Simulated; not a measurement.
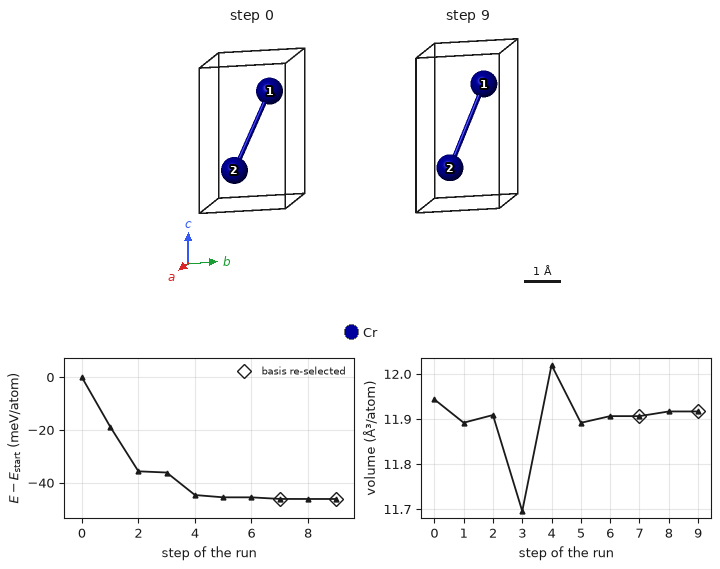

First and last geometry of a relaxation of a crystal of Cr (built on the hcp type) (coarse preliminary run), with the history of the run. The picture is a ball-and-stick view of the cell of the calculation, seen slightly off an axis.

Computed with an electronic-structure code, DFT PBE, scalar-relativistic, plane waves, PAW. Set-up: plane-wave cutoff 420 eV; k-point mesh 8 × 8 × 6; occupations gaussian; smearing width 0.05 eV; collinear spin; cell and atoms relaxed; force threshold 0.03 eV/Å; at most 60 steps.

### What do the curves and the structures tell?

It converged. The atoms keep their places relative to the cell (all moves are under 0.005 Å). Cell: a = b 2.566 → 2.483 Å (−3.2 %), c 4.190 → 4.463 Å (+6.5 %). Volume −0.2 %. Some distances before and after: Cr1–Cr2 2.566 → 2.652 Å, Cr1–Cr1 2.566 → 2.483 Å. The space group stays P6_3/mmc (No. 194). After 7 accepted moves (9 points after the start) the energy has fallen by 46.1 meV per atom. All forces vanish by symmetry, so only the cell relaxes. The pressure goes from −1.12 to 0.01 GPa. The SCF was repeated twice at an unchanged geometry on a basis and grid sized afresh for the cell, which shifted the energy by 0.6 meV per atom at most. The program noted that the starting moments weren't kept.

Time and hardware: the PBE cell relaxation behind this (2 atoms in its input) took 9.6 s on 4 threads (processor not recorded). The program was a development build.
